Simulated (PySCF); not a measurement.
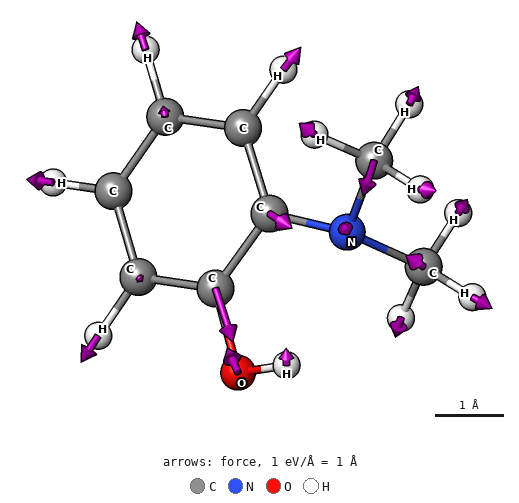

Starting geometry of C₈H₁₁NO with the computed forces as purple arrows. A ball-and-stick model, seen at a tilt.

The start comes from GFN2-xTB.

Computed with PBE0-D3(BJ)/def2-SVP geometry optimisation, gas phase in PySCF 2.14.0, density-fitted response routines. 

### Is this structure relaxed? If not, where do the atoms go?

It isn't relaxed: the largest force vector, on a C atom, is 0.91 eV/Å. The final displacements have little in common with the starting forces (cosine between the two patterns 0.05). The largest move after the best rigid fit is that of an H atom, 0.48 Å. By element the largest moves are H 0.48 Å, O 0.26 Å, C 0.24 Å, N 0.08 Å. Some distances before and after: C–O 1.360 → 1.338 Å, C–C 1.383 → 1.395 Å, C–H 1.080 → 1.092 Å, H–O 0.970 → 0.982 Å. Bond angles that change, for instance: C–O–H 107.1° → 102.8°, C–C–O 119.6° → 121.9°. The energy falls by 0.078 eV in 12 geometry steps. The run took of the order of 5 core-minutes on a shared host.
